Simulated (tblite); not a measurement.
## Geometry relaxation, with input and output: SiP₄H₈

System: SiP₄H₈, SMILES P[Si](P)(P)P.
Method: GFN2-xTB geometry optimisation, gas phase (tblite 0.8.0).

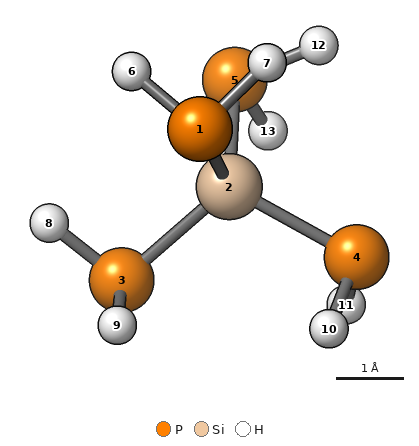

Figure 1. The structure as given in the input (ball-and-stick view, seen at a tilt; atoms are numbered from 1 in the order of the input).

## Results in brief

```csv
quantity,value
outcome,converged
total energy,−431.4366 eV
hardware,"1 CPU thread, shared host"
peak memory,0.18 GiB
```

## The input
```
{"job": {"xc": "GFN2-xTB", "basis": "xTB", "kind": "relax"}, "charge": 0, "multiplicity": 1}
P      2.038000     0.638900    -0.555000
Si    -0.005400     0.004300    -0.011500
P      0.106400    -1.983000     0.955900
P     -1.259800    -0.114500    -1.809900
P     -0.870600     1.457200     1.403300
H      2.478900     0.961000     0.743700
H      1.715300     1.978000    -0.908800
H      1.117200    -1.678700     1.897300
H      0.973500    -2.595200     0.023400
H     -0.640800    -1.248900    -2.384300
H     -2.329400    -0.857000    -1.234700
H     -1.131700     2.481600     0.459100
H     -2.196000     0.956800     1.403800
```

The first line tells a small driver script what to run in tblite; the rest is the geometry in Å.

Run as:
```bash
OMP_NUM_THREADS=1 python <driver script> task.json out
```

## What the program printed
```
step      E/eV     max force
  0    -431.12154    1.614
  1    -431.25894    1.019
  2    -431.38195    0.508
  3    -431.40447    0.385
  4    -431.42401    0.152
  5    -431.42588    0.111
  6    -431.42907    0.097
  7    -431.43067    0.075
  8    -431.43142    0.036
  9    -431.43142    0.036
 10    -431.43153    0.022
 11    -431.43167    0.025
 12    -431.43175    0.034
 13    -431.43204    0.054
 14    -431.43230    0.057
 15    -431.43253    0.045
 16    -431.43265    0.026
 17    -431.43275    0.026
 18    -431.43286    0.034
 19    -431.43302    0.053
 20    -431.43322    0.055
 21    -431.43347    0.047
 22    -431.43369    0.034
 23    -431.43391    0.036
 24    -431.43417    0.058
 25    -431.43451    0.062
 26    -431.43485    0.062
 27    -431.43507    0.038
 28    -431.43517    0.024
 29    -431.43522    0.021
 30    -431.43526    0.016
 31    -431.43528    0.010
 32    -431.43529    0.008
 33    -431.43530    0.007
 34    -431.43531    0.008
 35    -431.43533    0.009
 36    -431.43535    0.010
 37    -431.43536    0.007
 38    -431.43537    0.006
 39    -431.43537    0.007
 40    -431.43539    0.014
 41    -431.43541    0.022
 42    -431.43545    0.026
 43    -431.43548    0.020
 44    -431.43551    0.011
 45    -431.43552    0.012
 46    -431.43554    0.020
 47    -431.43558    0.033
 48    -431.43565    0.050
 49    -431.43582    0.067
 50    -431.43612    0.074
 51    -431.43633    0.049
 52    -431.43642    0.017
 53    -431.43645    0.013
 54    -431.43648    0.015
 55    -431.43651    0.018
 56    -431.43654    0.014
 57    -431.43655    0.007
 58    -431.43656    0.007
 59    -431.43656    0.006
 60    -431.43657    0.007
 61    -431.43658    0.006
 62    -431.43659    0.006
 63    -431.43659    0.005
 64    -431.43660    0.006
 65    -431.43661    0.005
 66    -431.43661    0.004
```

## Trajectory as extended XYZ (Å, eV, eV/Å), 12 frames, from step=0 to step=66
```
13
Properties=species:S:1:pos:R:3:forces:R:3 step=0 energy=-431.12154
P     2.0380    0.6389   -0.5550    1.0640   0.8820  -0.3530
Si   -0.0054    0.0043   -0.0115    0.1330  -0.1120   0.1800
P     0.1064   -1.9830    0.9559    0.3720  -1.0810   0.6580
P    -1.2598   -0.1145   -1.8099   -0.9150  -0.6020  -1.1850
P    -0.8706    1.4572    1.4033   -0.9380   0.9040   0.6560
H     2.4789    0.9610    0.7437   -0.3260  -0.0100  -0.3990
H     1.7153    1.9780   -0.9088    0.1440  -0.6240   0.3060
H     1.1172   -1.6787    1.8973   -0.2990  -0.1050  -0.5150
H     0.9735   -2.5952    0.0234   -0.1980   0.4150   0.3760
H    -0.6408   -1.2489   -2.3843   -0.2800   0.3870   0.3170
H    -2.3294   -0.8570   -1.2347    0.6500   0.2700  -0.1910
H    -1.1317    2.4816    0.4591    0.0330  -0.5690   0.2940
H    -2.1960    0.9568    1.4038    0.5590   0.2440  -0.1440
13
Properties=species:S:1:pos:R:3:forces:R:3 step=6 energy=-431.42907
P     2.1141    0.6582   -0.5962   -0.0640   0.0510   0.0130
Si   -0.0021    0.0005   -0.0048    0.0080  -0.0110   0.0180
P     0.0897   -2.0584    1.0039    0.0450   0.0520  -0.0010
P    -1.3042   -0.1101   -1.8883    0.0250  -0.0700   0.0330
P    -0.8973    1.5087    1.4732   -0.0400  -0.0320  -0.0560
H     2.4494    0.9762    0.7140   -0.0230   0.0080  -0.0730
H     1.7249    1.9609   -0.8779    0.0400  -0.0560   0.0280
H     1.1181   -1.6893    1.8601   -0.0340  -0.0370  -0.0460
H     0.9747   -2.5588    0.0567   -0.0310   0.0410   0.0660
H    -0.6647   -1.2460   -2.3652   -0.0520   0.0400   0.0100
H    -2.2843   -0.8584   -1.2459    0.0760   0.0330  -0.0500
H    -1.1457    2.4391    0.4711   -0.0080  -0.0620   0.0600
H    -2.1769    0.9780    1.3815    0.0550   0.0430  -0.0020
13
Properties=species:S:1:pos:R:3:forces:R:3 step=12 energy=-431.43175
P     2.1079    0.6580   -0.5989   -0.0040  -0.0120  -0.0230
Si   -0.0014   -0.0007   -0.0027   -0.0090   0.0070  -0.0100
P     0.0878   -2.0530    1.0058   -0.0220   0.0010   0.0160
P    -1.2985   -0.1103   -1.8868    0.0250   0.0230   0.0010
P    -0.8965    1.5034    1.4727    0.0130  -0.0150   0.0200
H     2.4461    0.9786    0.7057    0.0040   0.0000  -0.0010
H     1.7288    1.9598   -0.8749   -0.0030   0.0170  -0.0110
H     1.1178   -1.6935    1.8570    0.0100   0.0010   0.0210
H     0.9726   -2.5532    0.0643   -0.0030   0.0020  -0.0010
H    -0.6698   -1.2458   -2.3661    0.0090  -0.0150  -0.0180
H    -2.2762   -0.8573   -1.2505   -0.0020  -0.0010   0.0000
H    -1.1480    2.4323    0.4763    0.0010   0.0020   0.0000
H    -2.1749    0.9820    1.3803   -0.0170  -0.0100   0.0050
13
Properties=species:S:1:pos:R:3:forces:R:3 step=18 energy=-431.43286
P     2.1030    0.6606   -0.6115   -0.0030   0.0030   0.0010
Si   -0.0023    0.0001   -0.0024    0.0210  -0.0160   0.0220
P     0.0833   -2.0483    1.0186    0.0040   0.0160  -0.0070
P    -1.2852   -0.1086   -1.8920   -0.0160  -0.0030  -0.0220
P    -0.8989    1.4940    1.4812   -0.0050  -0.0020  -0.0030
H     2.4478    0.9753    0.6934    0.0100   0.0050  -0.0180
H     1.7281    1.9659   -0.8842   -0.0070  -0.0120   0.0030
H     1.1174   -1.6947    1.8701   -0.0090   0.0040  -0.0120
H     0.9618   -2.5489    0.0708   -0.0030  -0.0100   0.0210
H    -0.6655   -1.2483   -2.3779    0.0050   0.0110   0.0160
H    -2.2692   -0.8494   -1.2570    0.0020   0.0030  -0.0180
H    -1.1446    2.4272    0.4865   -0.0090   0.0010   0.0190
H    -2.1800    0.9755    1.3867    0.0110  -0.0010  -0.0040
13
Properties=species:S:1:pos:R:3:forces:R:3 step=24 energy=-431.43417
P     2.0977    0.6610   -0.6328    0.0160   0.0170   0.0060
Si    0.0019   -0.0008   -0.0006   -0.0360   0.0270  -0.0370
P     0.0717   -2.0367    1.0344    0.0160  -0.0380   0.0100
P    -1.2701   -0.1006   -1.9046    0.0110  -0.0210   0.0300
P    -0.8995    1.4776    1.4952   -0.0140   0.0140  -0.0050
H     2.4636    0.9783    0.6647    0.0160  -0.0090   0.0050
H     1.7167    1.9663   -0.8941   -0.0120  -0.0060  -0.0160
H     1.1121   -1.6895    1.8794   -0.0130   0.0230   0.0130
H     0.9480   -2.5576    0.0975   -0.0080  -0.0240  -0.0130
H    -0.6516   -1.2452   -2.3795    0.0160   0.0140   0.0010
H    -2.2638   -0.8393   -1.2834   -0.0120   0.0110  -0.0050
H    -1.1504    2.4244    0.5159    0.0110   0.0130   0.0060
H    -2.1807    0.9625    1.3902    0.0090  -0.0210   0.0070
13
Properties=species:S:1:pos:R:3:forces:R:3 step=30 energy=-431.43526
P     2.0952    0.6633   -0.6481   -0.0110  -0.0110  -0.0020
Si    0.0008    0.0007   -0.0022    0.0070  -0.0070   0.0090
P     0.0652   -2.0336    1.0465   -0.0100   0.0040  -0.0050
P    -1.2583   -0.0963   -1.9111    0.0030   0.0130  -0.0010
P    -0.9016    1.4679    1.5053    0.0100  -0.0020   0.0050
H     2.4816    0.9791    0.6438   -0.0030   0.0020   0.0040
H     1.7035    1.9657   -0.9070    0.0010   0.0060  -0.0040
H     1.1037   -1.6768    1.8898   -0.0010   0.0080   0.0010
H     0.9362   -2.5739    0.1153    0.0050  -0.0030  -0.0030
H    -0.6336   -1.2395   -2.3794    0.0060  -0.0030  -0.0030
H    -2.2649   -0.8296   -1.3056   -0.0030  -0.0050   0.0050
H    -1.1534    2.4285    0.5403   -0.0020   0.0040  -0.0060
H    -2.1789    0.9450    1.3944   -0.0020  -0.0060   0.0010
13
Properties=species:S:1:pos:R:3:forces:R:3 step=36 energy=-431.43535
P     2.0928    0.6618   -0.6492    0.0080   0.0050   0.0020
Si    0.0007   -0.0001   -0.0007   -0.0060   0.0020   0.0030
P     0.0632   -2.0346    1.0462    0.0060   0.0040  -0.0020
P    -1.2568   -0.0944   -1.9105   -0.0040  -0.0060   0.0000
P    -0.9002    1.4679    1.5070   -0.0030  -0.0020  -0.0080
H     2.4805    0.9797    0.6422   -0.0030  -0.0010  -0.0020
H     1.7033    1.9652   -0.9099   -0.0010  -0.0070  -0.0030
H     1.1003   -1.6726    1.8897   -0.0050  -0.0030   0.0000
H     0.9364   -2.5754    0.1166   -0.0010   0.0040   0.0040
H    -0.6305   -1.2373   -2.3795    0.0000   0.0080   0.0010
H    -2.2637   -0.8297   -1.3064    0.0050   0.0020  -0.0020
H    -1.1539    2.4281    0.5410    0.0000  -0.0060   0.0030
H    -2.1766    0.9419    1.3958    0.0050   0.0020   0.0050
13
Properties=species:S:1:pos:R:3:forces:R:3 step=42 energy=-431.43545
P     2.0937    0.6592   -0.6510   -0.0140  -0.0080   0.0050
Si   -0.0005    0.0003   -0.0010    0.0180   0.0000  -0.0190
P     0.0604   -2.0330    1.0454   -0.0060  -0.0080   0.0040
P    -1.2569   -0.0912   -1.9111    0.0020   0.0050   0.0020
P    -0.8973    1.4661    1.5081    0.0020   0.0070   0.0110
H     2.4771    0.9811    0.6402    0.0040   0.0060   0.0030
H     1.7020    1.9605   -0.9172    0.0030   0.0010  -0.0020
H     1.0932   -1.6695    1.8927    0.0010  -0.0010   0.0060
H     0.9376   -2.5739    0.1203    0.0030   0.0010  -0.0020
H    -0.6251   -1.2302   -2.3809    0.0000  -0.0010  -0.0060
H    -2.2601   -0.8310   -1.3080   -0.0060  -0.0060  -0.0010
H    -1.1555    2.4238    0.5418   -0.0040   0.0060  -0.0030
H    -2.1731    0.9384    1.4030   -0.0030  -0.0010   0.0030
13
Properties=species:S:1:pos:R:3:forces:R:3 step=48 energy=-431.43565
P     2.0935    0.6522   -0.6507    0.0280  -0.0010  -0.0120
Si    0.0012    0.0001   -0.0043   -0.0340  -0.0020   0.0370
P     0.0550   -2.0337    1.0438   -0.0040   0.0060  -0.0050
P    -1.2588   -0.0857   -1.9110   -0.0010   0.0090  -0.0050
P    -0.8911    1.4669    1.5106    0.0110  -0.0080  -0.0080
H     2.4730    0.9881    0.6379    0.0040   0.0050   0.0050
H     1.7027    1.9501   -0.9323    0.0010   0.0070  -0.0040
H     1.0782   -1.6665    1.9013    0.0010  -0.0040   0.0040
H     0.9428   -2.5702    0.1264    0.0070  -0.0060   0.0000
H    -0.6174   -1.2155   -2.3890   -0.0030  -0.0070  -0.0110
H    -2.2561   -0.8374   -1.3127   -0.0020  -0.0070  -0.0010
H    -1.1623    2.4197    0.5431   -0.0070   0.0070   0.0000
H    -2.1651    0.9323    1.4193    0.0000   0.0000   0.0010
13
Properties=species:S:1:pos:R:3:forces:R:3 step=54 energy=-431.43648
P     2.1021    0.6213   -0.6509   -0.0130   0.0020   0.0030
Si   -0.0038   -0.0019   -0.0045    0.0100   0.0070  -0.0080
P     0.0304   -2.0390    1.0357    0.0000  -0.0010  -0.0020
P    -1.2683   -0.0609   -1.9109    0.0000   0.0010   0.0020
P    -0.8601    1.4730    1.5193   -0.0040   0.0090   0.0110
H     2.4588    1.0276    0.6241    0.0040  -0.0030   0.0030
H     1.7109    1.9011   -1.0057    0.0030   0.0040  -0.0080
H     1.0046   -1.6575    1.9431    0.0000  -0.0060   0.0000
H     0.9703   -2.5557    0.1596    0.0040  -0.0090   0.0050
H    -0.5878   -1.1463   -2.4369   -0.0040   0.0000   0.0000
H    -2.2366   -0.8722   -1.3426    0.0050  -0.0010  -0.0020
H    -1.2023    2.4054    0.5542    0.0000  -0.0030  -0.0040
H    -2.1228    0.9055    1.4979   -0.0040   0.0010   0.0000
13
Properties=species:S:1:pos:R:3:forces:R:3 step=60 energy=-431.43657
P     2.1021    0.6177   -0.6506    0.0060   0.0000  -0.0040
Si   -0.0037   -0.0004   -0.0044   -0.0040  -0.0020   0.0050
P     0.0269   -2.0399    1.0333   -0.0010   0.0010  -0.0020
P    -1.2698   -0.0569   -1.9104    0.0000   0.0050   0.0000
P    -0.8569    1.4758    1.5222    0.0000  -0.0040  -0.0030
H     2.4579    1.0337    0.6216    0.0000   0.0010  -0.0020
H     1.7139    1.8946   -1.0192    0.0010   0.0030   0.0000
H     0.9926   -1.6589    1.9497   -0.0010  -0.0020   0.0020
H     0.9758   -2.5564    0.1668    0.0000  -0.0030   0.0000
H    -0.5848   -1.1351   -2.4448    0.0030   0.0010   0.0020
H    -2.2323   -0.8782   -1.3477   -0.0010  -0.0010   0.0050
H    -1.2092    2.4024    0.5553   -0.0010   0.0000  -0.0030
H    -2.1170    0.9022    1.5106   -0.0030   0.0010   0.0000
13
Properties=species:S:1:pos:R:3:forces:R:3 step=66 energy=-431.43661
P     2.1027    0.6189   -0.6523   -0.0020   0.0010   0.0020
Si   -0.0030   -0.0003   -0.0039    0.0020   0.0000  -0.0010
P     0.0270   -2.0407    1.0322   -0.0010  -0.0010   0.0010
P    -1.2699   -0.0561   -1.9090    0.0000  -0.0010   0.0020
P    -0.8586    1.4756    1.5216   -0.0010   0.0010  -0.0010
H     2.4587    1.0340    0.6202    0.0030   0.0000  -0.0010
H     1.7156    1.8967   -1.0194   -0.0020  -0.0010  -0.0010
H     0.9920   -1.6613    1.9500   -0.0010  -0.0010   0.0000
H     0.9761   -2.5596    0.1672   -0.0010   0.0030  -0.0010
H    -0.5840   -1.1342   -2.4429   -0.0010   0.0020   0.0010
H    -2.2318   -0.8776   -1.3450    0.0010   0.0010   0.0010
H    -1.2096    2.4017    0.5535   -0.0010  -0.0020   0.0000
H    -2.1196    0.9034    1.5101    0.0020  -0.0010  -0.0030
```

Run time: the GFN2-xTB geometry optimisation behind this (13 atoms in its input) took 0.42 s of wall time on one thread of Intel Xeon 6975P-C. The machine was shared, so the time is rough.
